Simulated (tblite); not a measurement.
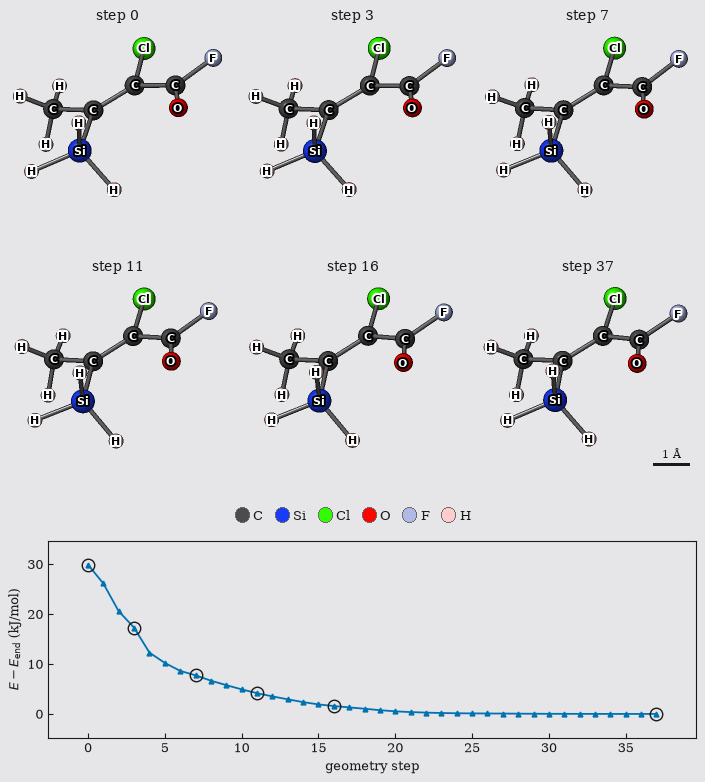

Frames of a relaxation of C4H6ClFOSi, marked on the history of the run. The picture is a ball-and-stick view, seen from a free direction.

The calculation used GFN2-xTB geometry optimisation, gas phase in tblite. 

Question: Describe the path.

Answer: After 37 geometry steps the energy has fallen by 29.9 kJ/mol. The O atom moves most after the best rigid fit: 0.35 Å. By element the largest moves are O 0.35 Å, F 0.21 Å, C 0.20 Å, H 0.19 Å, Si 0.17 Å, Cl 0.05 Å. Near-neighbour distances that change, for instance: O–Si 3.059 → 2.549 Å, C–C 1.501 → 1.443 Å, C–O 1.219 → 1.197 Å, H–Si 1.496 → 1.474 Å. Among the angles between lasting bonds that change: C–C–C 126.5° → 118.9°, C–C–Si 111.5° → 118.5°, C–Si–H 107.9° → 101.7°. From step 0 to 3: the F atom moves most (0.04 Å), energy −12.6 kJ/mol. From step 3 to 7: the F atom moves most (0.10 Å), energy −9.55 kJ/mol. From step 7 to 11: the O atom moves most (0.09 Å), energy −3.58 kJ/mol. From step 11 to 16: the O atom moves most (0.09 Å), energy −2.58 kJ/mol. From step 16 to 37: an H atom moves most (0.06 Å), energy −1.58 kJ/mol.

The GFN2-xTB geometry optimisation behind this (14 atoms in its input) took 0.44 s on one thread of Arm Neoverse N1, with a peak memory of 0.18 GiB. The host was shared, so the time is rough.
